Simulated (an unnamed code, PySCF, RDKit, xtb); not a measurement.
# Al2H2S2F4: which of the isomers drawn lies lowest?, part 2 of 3

Which of a sample of isomers of Al2H2S2F4 is the most stable in the gas at 298.15 K, and what are its properties? The sample is small against all isomers, and the most stable one of this formula need not be in it. One structure proposed beforehand is put among the starts (marked given), to see whether the search confirms or beats it.

xtb, the unnamed code and PySCF; isolated molecules.

**6. Refinement at PBE0-D4/def2-SVP**

4 candidates are relaxed at PBE0-D4/def2-SVP (chosen among the lowest in one piece). The first, c624a:

Input file input.yaml:

```yaml
crystal:
  periodic: [false, false, false]
  atoms:
    - {symbol: Al, position_ang: [0.712793, -1.122982, 0.688588]}
    - {symbol: Al, position_ang: [-0.695546, 1.113996, -0.686923]}
    - {symbol: F, position_ang: [0.677055, -2.565933, -0.101458]}
    - {symbol: F, position_ang: [1.411018, -0.729783, 2.125562]}
    - {symbol: F, position_ang: [-0.657373, 2.556010, 0.103705]}
    - {symbol: F, position_ang: [-1.393131, 0.722527, -2.125086]}
    - {symbol: S, position_ang: [-1.519940, -0.391995, 0.936050]}
    - {symbol: S, position_ang: [1.536244, 0.380071, -0.938120]}
    - {symbol: H, position_ang: [-1.187581, 0.432415, 1.935561]}
    - {symbol: H, position_ang: [1.199562, -0.445626, -1.934879]}
basis:
  gaussian:
    orbitals: def2-SVP
hamiltonian:
  xc: {name: PBE0}
  dispersion: d4
scf:
  lower_state_search: off
relax:
  f_tol: 0.006
```

On the command line:

```bash
$ dft run input.yaml --threads 2 --pin off --max-ram 6090MiB --events-out events.jsonl --progress --plain --runs-dir runs
```

The program printed, cut to the lines that bear on the results:

```text
Warning: RAYON_NUM_THREADS=2 ignored (pool sized by the plan → 2); use --threads N
[...]
Functional definition: PBE0
  name "PBE0"
[...]
1341 factors; integrals over basis functions are off by at most 2.3e-4 eV
[...]
mean field -45733.24317074 eV, -1680.6656874192 hartree, gradient 5.4e-6 eV, S^2 0.000000; 0 other end points of the search recorded, 0 dependent functions left out
[...]
Atom 6 at    -1.456500    -0.383067     0.884873 Å, force     0.000764    -0.000047     0.000391 eV/Å
Atom 7 at     1.472860     0.372242    -0.885053 Å, force     0.000496    -0.000264    -0.000345 eV/Å
Atom 8 at    -1.193259     0.429645     1.936939 Å, force    -0.000082     0.000120    -0.000182 eV/Å
Atom 9 at     1.209243    -0.440695    -1.936852 Å, force    -0.000236     0.000047     0.000231 eV/Å
Dipole moment:    -0.000112    -0.000384    -0.000342 e Å
Checks for a lower state left out: stability, starts, cluster_reference, orbital_swaps, neighbouring_geometries, increment
```

It took 30 s on 2 threads of Arm Neoverse V2, shared host; peak memory 0.33 GiB.

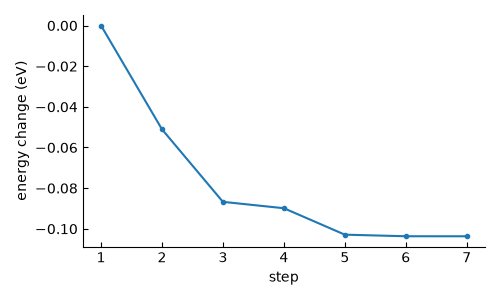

Energy along the run, all evaluated steps.

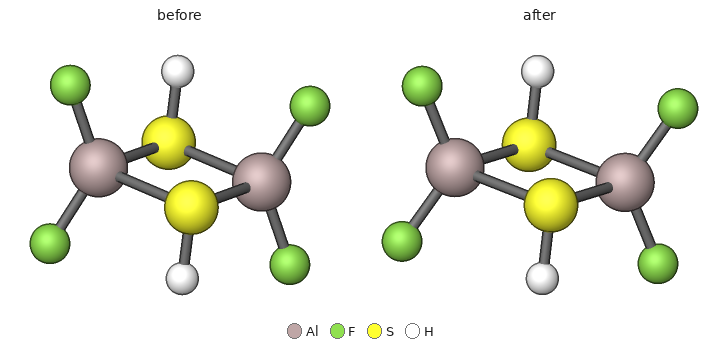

Before and after, at one scale.

After the run. Bond lengths: Al1–F3 1.659 Å, Al1–F4 1.659 Å, Al2–F5 1.659 Å, Al2–F6 1.659 Å, Al1–S7 2.342 Å, Al2–S7 2.342 Å, Al1–S8 2.342 Å, Al2–S8 2.342 Å, S7–H9 1.355 Å, S8–H10 1.355 Å. Some angles: F3–Al1–F4 123.7°, F3–Al1–S7 109.4°, F3–Al1–S8 107.1°, F4–Al1–S7 107.1°, F4–Al1–S8 109.4°, S7–Al1–S8 96.9°, F5–Al2–F6 123.7°, F5–Al2–S7 107.1°, F5–Al2–S8 109.4°, F6–Al2–S7 109.4°.

**7. Ranking at PBE0-D4/def2-SVP**

```csv
label,spin,r2SCAN-D4/def2-SVP (kcal/mol),"PBE0-D4/def2-SVP, relaxed (kcal/mol)",time
c730b,singlet,0.2,0.0,77 s
c730a,singlet,0.0,0.2,77 s
c624a,singlet,1.3,2.0,30 s
c086ar,singlet,3.5,7.2,21 s
```

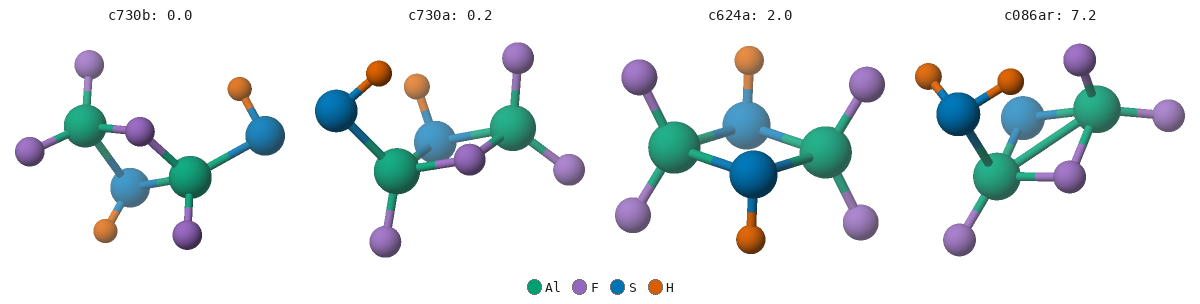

The relaxed structures, with energies at PBE0-D4/def2-SVP in kcal/mol.

**8. Are they minima? Harmonic frequencies**

The lowest few in one piece go on as finalists. In this search the thermal terms come from GFN2-xTB at its own nearest minimum. The first, c624a:

Input file start.xyz:

```xyz
10
c624a
Al     0.742397    -1.170896     0.717649
Al    -0.725603     1.160750    -0.717001
F      0.740213    -2.662742    -0.007295
F      1.484946    -0.853688     2.166496
F     -0.722696     2.651949     0.009283
F     -1.468499     0.845200    -2.166038
S     -1.456500    -0.383067     0.884873
S      1.472860     0.372242    -0.885053
H     -1.193259     0.429645     1.936939
H      1.209243    -0.440695    -1.936852
```

On the command line:

```bash
$ xtb start.xyz --gfn 2 --ohess tight
```

The program printed, cut to the lines that bear on the results:

```text
[...]
         ::                     SUMMARY                     ::
         :::::::::::::::::::::::::::::::::::::::::::::::::::::
         :: total energy             -29.038357071956 Eh    ::
         :: gradient norm              0.000068314992 Eh/a0 ::
         :: HOMO-LUMO gap              5.744904446320 eV    ::
         ::.................................................::
         :: SCC energy               -29.125872037360 Eh    ::
         :: -> isotropic ES            0.136644715408 Eh    ::
         :: -> anisotropic ES          0.005747566371 Eh    ::
         :: -> anisotropic XC         -0.003142788447 Eh    ::
         :: -> dispersion             -0.008927513927 Eh    ::
         :: repulsion energy           0.087514965404 Eh    ::
         :: add. restraining           0.000000000000 Eh    ::
         :: total charge              -0.000000000000 e     ::
         :::::::::::::::::::::::::::::::::::::::::::::::::::::
[...]
          | TOTAL ENERGY              -29.038357071956 Eh   |
          | TOTAL ENTHALPY            -28.996802538754 Eh   |
          | TOTAL FREE ENERGY         -29.049284410206 Eh   |
          | GRADIENT NORM               0.000068317053 Eh/α |
[...]
```

**9. Zero-point energy and free-energy terms**

As xtb prints them, at 298.15 K, with its own treatment of low modes:

```csv
label,SMILES,spin,lowest mode (cm⁻¹),zero-point (kcal/mol),G − E (kcal/mol)
c730b,[F][Al]1([F])[F][Al]([F])([SH])[SH]1 ‡,singlet,42,17.4,-7.4
c730a,[F][Al]1([F])[F][Al]([F])([SH])[SH]1 ‡,singlet,41,17.4,-7.4
c624a,[F][Al]1([F])[SH][Al]([F])([F])[SH]1 ‡,singlet,14,17.6,-6.9
c086ar,[F][Al]1([F])[F][Al]([F])([SH2])[S]1 ‡,singlet,36,17.8,-7.7
```

‡ marks the bonded skeleton alone, with all bonds drawn single: no Lewis structure was assigned that passes a check against the bond lengths.

**10. Last filter: a higher level**

Each finalist gets a single point at CCSD(T)/def2-SVP + MP2/def2-TZVPP - MP2/def2-SVP.

c730b, CCSD(T)/def2-SVP:

Input file input.yaml:

```yaml
crystal:
  periodic: [false, false, false]
  atoms:
    - {symbol: Al, position_ang: [-1.899652, 0.080791, -2.843631]}
    - {symbol: Al, position_ang: [-1.436330, -0.108584, 0.058374]}
    - {symbol: F, position_ang: [-2.813490, -1.149070, -3.483951]}
    - {symbol: F, position_ang: [-0.806484, -0.628075, -1.559984]}
    - {symbol: F, position_ang: [-1.955564, -1.428907, 0.905409]}
    - {symbol: F, position_ang: [-0.360904, 0.999956, 0.647780]}
    - {symbol: S, position_ang: [-0.840488, 1.520286, -4.070309]}
    - {symbol: S, position_ang: [-3.184152, 0.951907, -1.042391]}
    - {symbol: H, position_ang: [-0.044856, 1.902171, -3.044470]}
    - {symbol: H, position_ang: [-4.001616, -0.128941, -0.998114]}
basis:
  gaussian:
    orbitals: def2-SVP
correlation:
  method: ccsd_t
  frozen_orbitals: {Al: 5, S: 5, F: 1, H: 0}
```

On the command line:

```bash
$ dft run input.yaml --threads 2 --pin off --max-ram 6090MiB --events-out events.jsonl --progress --plain --runs-dir runs
```

The program printed, cut to the lines that bear on the results:

```text
Warning: RAYON_NUM_THREADS=2 ignored (pool sized by the plan → 2); use --threads N
Functional definition: HF
  name "HF"
[...]
1244 factors; integrals over basis functions are off by at most 1.0e-3 eV
[...]
mean field -45648.76933470 eV, -1677.5613312031 hartree, gradient 2.1e-6 eV, S^2 0.000000; 0 other end points of the search recorded, 0 dependent functions left out
24 core orbitals not correlated: weight in the atoms' cores, before any rotation towards them, 1.000 or more for the frozen orbitals, at most 0.000 for the correlated occupied ones
reference -45648.76933470 eV, -1677.5613312031 hartree; 24, 24 occupied and 90, 90 virtual orbitals, 1244 factors
second order -30.74775531 eV of doubles, -0.00000000 eV of singles
cycle   1  -31.08730504 eV  change   -3.4e-1 eV  update   1.2e-1
[...]
cycle   9  -31.85786821 eV  change   -4.5e-6 eV  update   1.4e-5
perturbative correction -0.57772769 eV, -0.0212311012 hartree
Total energy: -45681.20493061 eV, -1678.7533173669 hartree
```

Run time: 49 s. Hardware: 2 threads of Arm Neoverse V2, shared host; peak memory 0.88 GiB.

**11. c730b at MP2/def2-TZVPP**

Edit input.yaml of step 10 so:

```diff
@@ -14,6 +14,3 @@
 basis:
-  gaussian:
-    orbitals: def2-SVP
-correlation:
-  method: ccsd_t
-  frozen_orbitals: {Al: 5, S: 5, F: 1, H: 0}
+  gaussian: {orbitals: def2-TZVPP}
+correlation: {method: mp2, frozen_orbitals: {Al: 5, S: 5, F: 1, H: 0}}
```

On the command line:

```bash
$ dft run input.yaml --threads 2 --pin off --max-ram 6090MiB --events-out events.jsonl --progress --plain --runs-dir runs
```

The program printed, cut to the lines that bear on the results:

```text
Warning: RAYON_NUM_THREADS=2 ignored (pool sized by the plan → 2); use --threads N
Functional definition: HF
  name "HF"
[...]
1965 factors; integrals over basis functions are off by at most 8.7e-4 eV
[...]
mean field -45674.88064365 eV, -1678.5209041079 hartree, gradient 1.5e-6 eV, S^2 0.000000; 0 other end points of the search recorded, 0 dependent functions left out
24 core orbitals not correlated: weight in the atoms' cores, before any rotation towards them, 1.000 or more for the frozen orbitals, at most 0.000 for the correlated occupied ones
reference -45674.88064365 eV, -1678.5209041079 hartree; 24, 24 occupied and 272, 272 virtual orbitals, 1965 factors
second order -41.09196183 eV of doubles, -0.00000000 eV of singles
Total energy: -45715.97260548 eV, -1680.0310058521 hartree
```

It took 20 s on 2 threads of Arm Neoverse V2, shared host; peak memory 1.1 GiB.

**12. c624a at CCSD(T)/def2-SVP**

Input file input.yaml:

```yaml
crystal:
  periodic: [false, false, false]
  atoms:
    - symbol: Al
      position_ang: [0.742397, -1.170896, 0.717649]
    - symbol: Al
      position_ang: [-0.725603, 1.160750, -0.717001]
    - symbol: F
      position_ang: [0.740213, -2.662742, -0.007295]
    - symbol: F
      position_ang: [1.484946, -0.853688, 2.166496]
    - symbol: F
      position_ang: [-0.722696, 2.651949, 0.009283]
    - symbol: F
      position_ang: [-1.468499, 0.845200, -2.166038]
    - symbol: S
      position_ang: [-1.456500, -0.383067, 0.884873]
    - symbol: S
      position_ang: [1.472860, 0.372242, -0.885053]
    - symbol: H
      position_ang: [-1.193259, 0.429645, 1.936939]
    - symbol: H
      position_ang: [1.209243, -0.440695, -1.936852]
basis:
  gaussian: {orbitals: def2-SVP}
correlation: {method: ccsd_t, frozen_orbitals: {Al: 5, S: 5, F: 1, H: 0}}
```

On the command line:

```bash
$ dft run input.yaml --threads 2 --pin off --max-ram 6090MiB --events-out events.jsonl --progress --plain --runs-dir runs
```

The program printed, cut to the lines that bear on the results:

```text
Warning: RAYON_NUM_THREADS=2 ignored (pool sized by the plan → 2); use --threads N
Functional definition: HF
  name "HF"
[...]
1244 factors; integrals over basis functions are off by at most 9.5e-4 eV
[...]
mean field -45648.52819361 eV, -1677.5524694313 hartree, gradient 1.6e-6 eV, S^2 0.000000; 0 other end points of the search recorded, 0 dependent functions left out
24 core orbitals not correlated: weight in the atoms' cores, before any rotation towards them, 1.000 or more for the frozen orbitals, at most 0.000 for the correlated occupied ones
reference -45648.52819361 eV, -1677.5524694313 hartree; 24, 24 occupied and 90, 90 virtual orbitals, 1244 factors
second order -30.82098203 eV of doubles, -0.00000000 eV of singles
cycle   1  -31.12571621 eV  change   -3.0e-1 eV  update   1.3e-1
[...]
cycle   9  -31.90407101 eV  change    3.3e-6 eV  update   1.2e-5
perturbative correction -0.58699394 eV, -0.0215716295 hartree
Total energy: -45681.01925856 eV, -1678.7464940453 hartree
```

Wall time 48 s (2 threads of Arm Neoverse V2, shared host); peak memory 0.89 GiB.

**13. Putting it together**

Energies in kcal/mol from c730b; G adds the thermal terms to the CCSD(T)/def2-SVP + MP2/def2-TZVPP - MP2/def2-SVP energy. The columns left of the relaxed level are at the tight-binding geometries, except for labels with r, relaxed at the screening level.

```csv
label,SMILES,spin,r2SCAN-D4/def2-SVP,PBE0-D4/def2-SVP,HF/def2-SVP,MP2/def2-SVP,CCSD(T)/def2-SVP + MP2/def2-TZVPP - MP2/def2-SVP,G,share at equilibrium,T1
c730b,[F][Al]1([F])[F][Al]([F])([SH])[SH]1 ‡,singlet,0.0,0.0,0.0,0.0,0.0,0.0,54.7 %,0.012
c730a,[F][Al]1([F])[F][Al]([F])([SH])[SH]1 ‡,singlet,-0.2,0.2,0.5,0.3,0.2,0.2,39.8 %,0.012
c624a,[F][Al]1([F])[SH][Al]([F])([F])[SH]1 ‡,singlet,1.1,2.0,5.6,3.9,0.8,1.4,5.6 %,0.012
c086ar,[F][Al]1([F])[F][Al]([F])([SH2])[S]1 ‡,singlet,3.2,7.2,14.0,9.6,11.1,10.8,< 0.1 %,0.012
```

‡ marks the bonded skeleton alone, with all bonds drawn single: no Lewis structure was assigned that passes a check against the bond lengths.

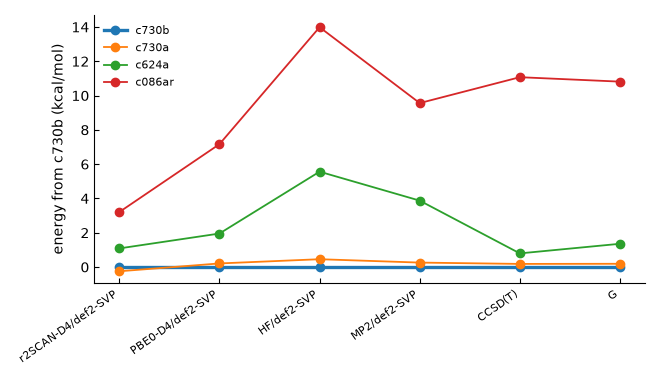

The finalists at each level, measured from c730b.

Lowest found: c730b, `[F][Al]1([F])[F][Al]([F])([SH])[SH]1` ‡, a singlet. Bond lengths: Al1–F3 1.661 Å, Al1–F4 1.829 Å, Al2–F4 1.813 Å, Al2–F5 1.652 Å, Al2–F6 1.653 Å, Al1–S7 2.168 Å, Al1–S8 2.378 Å, Al2–S8 2.322 Å, S7–H9 1.353 Å, S8–H10 1.356 Å. Some angles: F3–Al1–F4 108.2°, F3–Al1–S7 122.9°, F3–Al1–S8 105.4°, F4–Al1–S7 111.3°, F4–Al1–S8 86.2°, S7–Al1–S8 116.7°, Al1–F4–Al2 107.9°, F4–Al2–F5 109.7°, F4–Al2–F6 106.5°, F4–Al2–S8 88.2°.

```xyz
10

Al   -1.8997    0.0808   -2.8436
Al   -1.4363   -0.1086    0.0584
F    -2.8135   -1.1491   -3.4840
F    -0.8065   -0.6281   -1.5600
F    -1.9556   -1.4289    0.9054
F    -0.3609    1.0000    0.6478
S    -0.8405    1.5203   -4.0703
S    -3.1842    0.9519   -1.0424
H    -0.0449    1.9022   -3.0445
H    -4.0016   -0.1289   -0.9981
```

‡ marks the bonded skeleton alone, with all bonds drawn single: no Lewis structure was assigned that passes a check against the bond lengths.

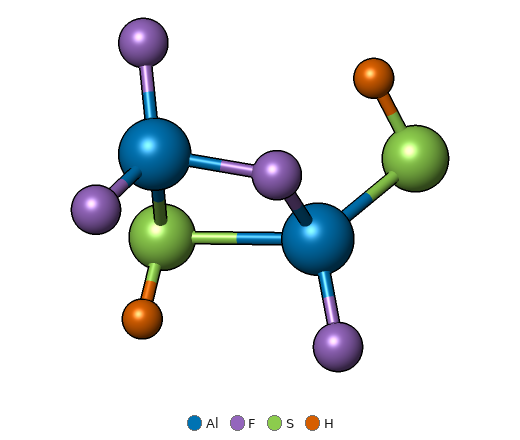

The lowest structure found, seen from a chosen angle (aluminium blue, fluorine purple, sulfur green, hydrogen orange).

(Continued in part 3 of 3.)
